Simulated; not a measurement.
# CaScB2: further runs on a relaxed guess

This session takes a relaxed cell of CaScB2 and sets out to see whether it has a gap, which orbitals make up the states near it and how charge is shared.

Computed with an electronic-structure code (DFT PBE, scalar-relativistic, plane waves, PAW, unless a step's input says otherwise).

1 further run of the same task is left out (set aside as unsound or not needed).

## Step 1: The starting structure

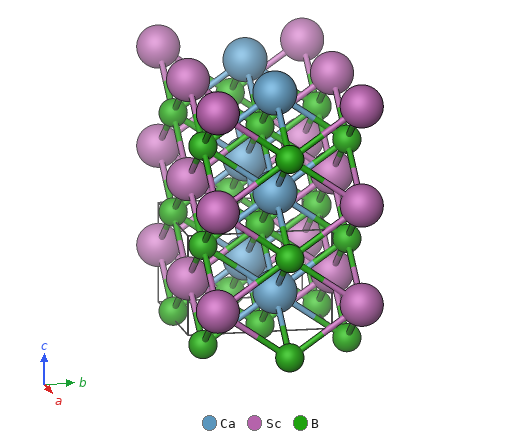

The starting structure, seen slightly off an axis (calcium blue, scandium pink, boron green). 2×1×3 cells are drawn. Atoms on the faces are drawn again on the opposite ones.

Structure file:

```
CELL_PARAMETERS angstrom
4.41003 0.00000 0.00000
0.00000 4.41003 0.00000
0.00000 0.00000 3.05995
ATOMIC_POSITIONS crystal
Ca 0.50000 0.50000 0.57449
Sc 0.00000 0.00000 0.57331
B 0.50000 0.00000 0.07393
B 0.00000 0.50000 0.07393
```

It is the end of an earlier relaxation with the same method, from a generated guess; it needn't be the stable form of this composition. At a tolerance of 0.05 Å it has space group P4/mmm (No. 123); it has 14.88 Å³/atom, an uncorrected energy of +0.44 eV/atom over the elements.

## Step 2: Static run: bands, density of states and charges

Contents of input.yaml:

```yaml
crystal:
  lattice:
    - [4.4100325155, 0.0, 0.0]
    - [0.0, 4.4100325155, 0.0]
    - [0.0, 0.0, 3.0599470195]
  atoms:
    - { symbol: Ca, position: [0.5, 0.5, 0.5744939639] }
    - { symbol: Sc, position: [0.0, 0.0, 0.5733130241] }
    - { symbol: B, position: [0.5, 0.0, 0.073930161] }
    - { symbol: B, position: [0.0, 0.5, 0.073930161] }
basis:
  ecutwfc: 420
kpoints:
  mp_grid: { grid: [10, 10, 14] }
  band_path:
    path:
      - [[0.0, 0.0, 0.0], [0.0, 0.5, 0.0], [0.5, 0.5, 0.0], [0.0, 0.0, 0.0], [0.0, 0.0, 0.5], [0.0, 0.5, 0.5], [0.5, 0.5, 0.5], [0.0, 0.0, 0.5]]
      - [[0.0, 0.5, 0.0], [0.0, 0.5, 0.5]]
      - [[0.5, 0.5, 0.0], [0.5, 0.5, 0.5]]
    npoints: 14
hamiltonian:
  xc: pbe
scf:
  occupations: { method: gaussian, width: 0.1 }
  n_extra_bands: 10
output:
  forces: true
  stress: true
  eigenvalues: true
  populations: true
  dos: { projected: true, de: 0.02, nscf_kmesh: { grid: [12, 12, 17] } }
  bader: true
  write_density: true
  write_potential: true
  elf: true
  volumetric_format: npy
```

Command:

```
$ dft run input.yaml --threads 1 --pin off --max-ram 2048MiB --backend cpu --events-out ev --progress --plain --runs-dir out
```

The log of the run, cut to the lines that bear on the results:

```text
Warning: RAYON_NUM_THREADS=1 ignored (pool sized by the plan → 1); use --threads N
scf.n_extra_bands = 10 over 14 filled bands (N_el = 27.0): the run solves 24 bands
[...]
Pseudopotentials: kind: paw
Pseudopotential: Ca, paw, valence charge 10, recommended cutoff 420 eV (normal), Ca.paw
Pseudopotential: Sc, paw, valence charge 11, recommended cutoff 420 eV (normal), Sc.paw
Pseudopotential: B, paw, valence charge 3, recommended cutoff 420 eV (normal), B.paw
Functional definition: PBE
[...]
Crystal: 4 atoms, lattice volume = 59.511 Å³
Basis set: ecut = 420 eV, 1179 PW (Γ), exchange–correlation on 60×60×48 points (8 copies of the dense FFT grid, shifted against one another)
Bands: 24, of which v1, the nominal top of the filled ones, is band 14 counted from 1 (13 counted from 0)
Symmetry: 8 space group operations
Space group: P4mm (ITA 99), of the structure as read, at distance tolerance 3.9e-5 Å
k-points: 168 of 1400 (time reversal used)
[...]
SCF iter   1: F=—  HF=-4262.739761 eV  |F-HF|=—  |Δ(HF+E_count)|=         —  Δρ=3.57e-3  dr2=1.30e-2  ethr=1.77e-3  ⟨swp⟩=7.3  Hψ=22488  notcnv=0  defer=30
[...]
SCF iter   7: F=-4262.733166 eV  HF=-4262.733166 eV  |F-HF|=3.81e-8  |Δ(HF+E_count)|=   1.93e-8  Δρ=4.92e-6  dr2=4.60e-8  ethr=2.71e-10  ⟨swp⟩=5.2  Hψ=17776  notcnv=0
[...]
NSCF: frozen V_eff on 129 k-points
NSCF: frozen V_eff on 252 k-points
SCF converged after 7 iterations
Free energy (F): -4262.733166 eV
[...]
E sigma→0 (E₀):  -4262.728476 eV
Entropy (-TS):   -0.009381 eV (-2.345 meV/atom)
Fermi energy:    9.773574 eV
[...]
--- Forces (eV/Å), atoms counted from 1 ---
  atom   1  Ca     0.00000000     0.00000000    -0.00487992
  atom   2  Sc    -0.00000000     0.00000000    -0.00134162
  atom   3  B     -0.00000000     0.00000000     0.00311077
  atom   4  B      0.00000000     0.00000000     0.00311077
[...]
--- Stress (GPa, compression-positive) ---
        0.026911       0.000000      -0.000000
        0.000000       0.026911       0.000000
       -0.000000       0.000000      -0.023118
  P = ⅓ Tr σ = 0.0102 GPa (0.102 kbar)
--- Band table (eV; the first three rows and the last of 168) ---
  k-point 0: bands = ["-39.5820", "-29.7977", "-18.2291", "-18.2291", "-18.0138", "-10.9411", "-10.9411", "-10.5619", "1.1196", "4.0284", "8.3926", "8.3926", "9.8408", "10.2773", "11.5965", "12.4642", "12.4642", "12.6885", "12.6885", "12.7683", "13.8170", "13.9795", "16.0262", "16.0262"]
[...]
--- Löwdin populations: 4 sites ---
  site symbol       q [e]
     0     Ca      8.3116
     1     Sc     10.2844
     2      B      4.0170
     3      B      4.0170
  spilling = 0.013706 (of n_electrons = 27.000000)
--- Bader charges: 4 sites ---
  site symbol  charge [e]  shift [e]
     0     Ca      1.1994     0.0004
     1     Sc      1.4800     0.0004
     2      B     -1.3399     0.0004
     3      B     -1.3396     0.0004
  estimated error of the sums over rays = 2.6e-4 e
```

It took 39 s on 1 thread of Intel Xeon 6975P-C (Granite Rapids), shared host; peak memory 0.54 GiB.

By site:

```tsv
atom	Löwdin electrons	Bader charge (e)	Bader volume (Å³)
Ca1	8.31	+1.20	11.9
Sc2	10.28	+1.48	11.4
B3	4.02	-1.34	18.1
B4	4.02	-1.34	18.1
```

The Löwdin counts miss 0.37 of the 27 electrons, which the atomic orbitals do not span, so they are no charges.

From bands.tsv, the levels nearest the Fermi level at the path's corners, in eV from the Fermi level:

```tsv
point	band 11	band 12	band 13	band 14	band 15	band 16	band 17	band 18
Γ	-1.38	-1.38	0.07	0.50	1.82	2.69	2.69	2.92
X	-1.63	-0.84	-0.79	-0.61	1.13	1.58	2.51	3.03
M	-4.32	-3.62	0.43	0.88	1.16	1.16	1.53	1.94
Γ	-1.38	-1.38	0.07	0.50	1.82	2.69	2.69	2.92
Z	-2.74	-2.74	-2.72	-2.63	1.05	1.05	1.39	4.67
R	-2.51	-2.43	-1.62	-0.90	1.41	1.82	2.04	2.36
A	-1.68	-1.36	-1.36	-0.84	0.97	1.14	2.37	3.05
Z	-2.74	-2.74	-2.72	-2.63	1.05	1.05	1.39	4.67
X	-1.63	-0.84	-0.79	-0.61	1.13	1.58	2.51	3.03
R	-2.51	-2.43	-1.62	-0.90	1.41	1.82	2.04	2.36
M	-4.32	-3.62	0.43	0.88	1.16	1.16	1.53	1.94
A	-1.68	-1.36	-1.36	-0.84	0.97	1.14	2.37	3.05
```

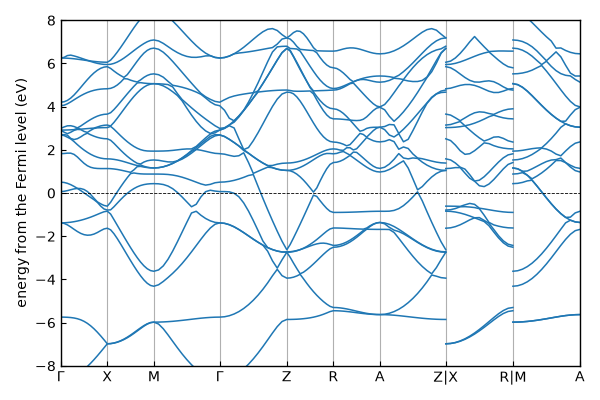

Bands along the path. Deeper bands lie below the window drawn.

Counts of states by energy window (eV from the Fermi level), total and by projection:

```csv
from,to,total,Sc 3d,B 2s,B 2p
-8,-7,0.54,0.01,0.25,0.04
-7,-6,1.26,0.07,0.79,0.13
-6,-5,1.76,0.28,1.21,0.16
-5,-4,0.27,0.05,0.15,0.06
-4,-3,0.40,0.04,0.04,0.25
-3,-2,2.16,0.41,0.07,1.46
-2,-1,2.43,0.51,0.09,1.65
-1,0,2.09,0.52,0.08,1.31
0,1,1.64,0.64,0.13,0.72
1,2,4.38,1.85,0.15,1.84
2,3,2.76,1.41,0.05,0.76
3,4,3.26,1.81,0.24,0.47
4,5,1.87,0.78,0.09,0.45
5,6,3.14,0.86,0.08,0.71
```

A further 16 or so states lie below the table's range.

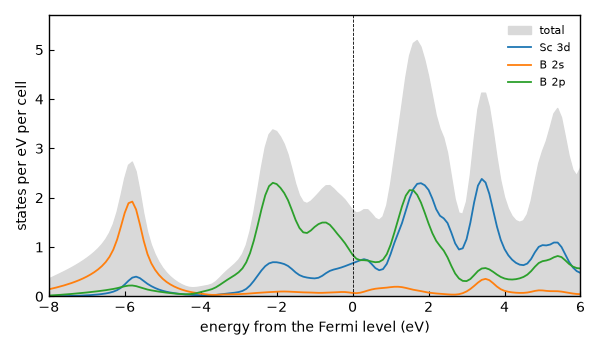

Total and projected density of states, smoothed over about 0.40 eV.

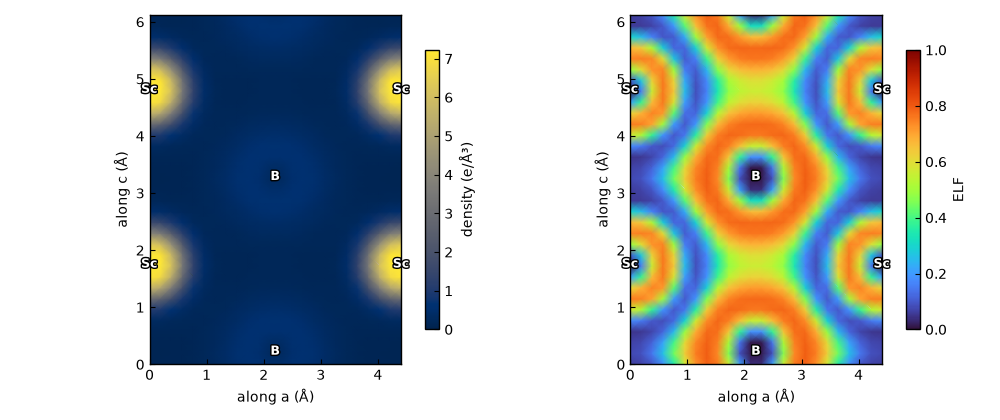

Density (left) and ELF (right) in a lattice plane of the grid's cell (edges 4.41 and 3.06 Å, at 0.000 of the third edge), which holds Sc and B. Only atoms in the plane are labelled. Both are smooth fields of the valence electrons: close to the nuclei they are not physical.

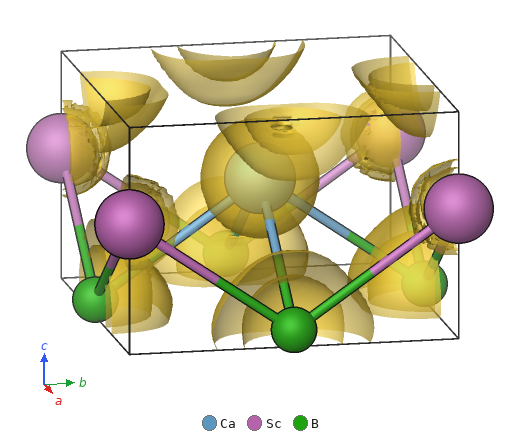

Surface of ELF = 0.74, drawn in one cell.

Maxima of ELF outside the ion cores: 0.80 in the shell around B, 0.9 Å from B.

## Step 3: Variant: basis.precision f64, eigensolver.kind davidson, dr2_threshold 1.0e-05

Contents of input.yaml:

```yaml
crystal:
  lattice:
    - [4.4100325155, 0.0, 0.0]
    - [0.0, 4.4100325155, 0.0]
    - [0.0, 0.0, 3.0599470195]
  atoms:
    - { symbol: Ca, position: [0.5, 0.5, 0.5744939639] }
    - { symbol: Sc, position: [0.0, 0.0, 0.5733130241] }
    - { symbol: B, position: [0.5, 0.0, 0.073930161] }
    - { symbol: B, position: [0.0, 0.5, 0.073930161] }
basis:
  ecutwfc: 420
  precision: f64
kpoints:
  mp_grid: { grid: [10, 10, 14] }
hamiltonian:
  xc: pbe
scf:
  occupations: { method: gaussian, width: 0.1 }
  eigensolver: { kind: davidson }
  convergence: { dr2_threshold: 1.0e-05 }
output:
  forces: true
  eigenvalues: true
  stress: true
```

Command:

```
$ dft run input.yaml --threads 1 --pin off --max-ram 2048MiB --backend cpu --events-out ev --progress --plain --runs-dir out
```

The log of the run, cut to the lines that bear on the results:

```text
Warning: scf.convergence.dr2_threshold = 1e-5 eV is looser than this run's default, which is 1e-7 eV or tighter. The error in the forces grows as the threshold's square root, so leave the key out unless less accurate forces are enough
Warning: output.stress: scf.convergence.dr2_threshold = 1e-5 eV is looser than the 4e-10 eV advised for a printed stress (1e-10 eV for each atom of the cell: 4). What an SCF threshold leaves in a stress goes as its square root, and in the free energy as the threshold itself, and one [...]
Warning: RAYON_NUM_THREADS=1 ignored (pool sized by the plan → 1); use --threads N
[...]
[... 5 set-up lines as earlier in the session ...]
[...]
Crystal: 4 atoms, lattice volume = 59.511 Å³
Basis set: ecut = 420 eV, 1179 PW (Γ), exchange–correlation on 60×60×48 points (8 copies of the dense FFT grid, shifted against one another)
[...]
k-points: 168 of 1400 (time reversal used)
[...]
SCF iter   1: F=—  HF=-4262.738319 eV  |F-HF|=—  |Δ(HF+E_count)|=         —  Δρ=4.13e-3  dr2=2.15e-2  ethr=1.77e-3  ⟨swp⟩=7.0  Hψ=14141  notcnv=0
[...]
SCF iter   6: F=-4262.733166 eV  HF=-4262.733166 eV  |F-HF|=4.54e-9  |Δ(HF+E_count)|=   4.71e-7  Δρ=1.40e-5  dr2=9.18e-8  ethr=1.59e-8  ⟨swp⟩=3.4  Hψ=6206  notcnv=0
[...]
SCF converged after 6 iterations
Free energy (F): -4262.733166 eV
[...]
E sigma→0 (E₀):  -4262.728475 eV
Entropy (-TS):   -0.009382 eV (-2.345 meV/atom)
Fermi energy:    9.773551 eV
[...]
--- Forces (eV/Å), atoms counted from 1 ---
  atom   1  Ca     0.00000000     0.00000000    -0.00488011
  atom   2  Sc    -0.00000000     0.00000000    -0.00134177
  atom   3  B     -0.00000000     0.00000000     0.00311069
  atom   4  B      0.00000000     0.00000000     0.00311069
[...]
--- Stress (GPa, compression-positive) ---
        0.026752       0.000000      -0.000000
        0.000000       0.026752       0.000000
       -0.000000       0.000000      -0.023647
  P = ⅓ Tr σ = 0.0100 GPa (0.100 kbar)
--- Band table (eV; the first three rows and the last of 168) ---
  k-point 0: bands = ["-39.5819", "-29.7974", "-18.2290", "-18.2290", "-18.0138", "-10.9409", "-10.9409", "-10.5617", "1.1195", "4.0283", "8.3926", "8.3926", "9.8408", "10.2774", "11.5967", "12.4641", "12.4641", "12.6885"]
[...]
```

It took 10 s on 1 thread of Intel Xeon 6975P-C (Granite Rapids), shared host; peak memory 0.43 GiB.

```tsv
run	ending	energy change	pressure (GPa)	gap (eV)	force (eV/Å)	cycles	time
step 2	converged	0	0.0	0.00	0.00	7	39 s
variant	converged	0.0 meV/atom	0.0	0.00	0.00	6	10 s
```

The changed arithmetic precision, solver and convergence setting doesn't alter the result here (within 0.5 meV/atom).

## Step 4: What came out

| quantity | value |
| --- | --- |
| gap | none (metal) |
| states at the Fermi level | 1.74 per eV per cell |
| Bader charges | Ca +1.20, Sc +1.48, B -1.34 e |

In words: It comes out metallic. Of the projected weight within 0.25 eV of the Fermi level, the largest part is B 2p (53 %) and Sc 3d (41 %). Charge transfer between the atoms is strong (Bader charges up to 1.5 e).
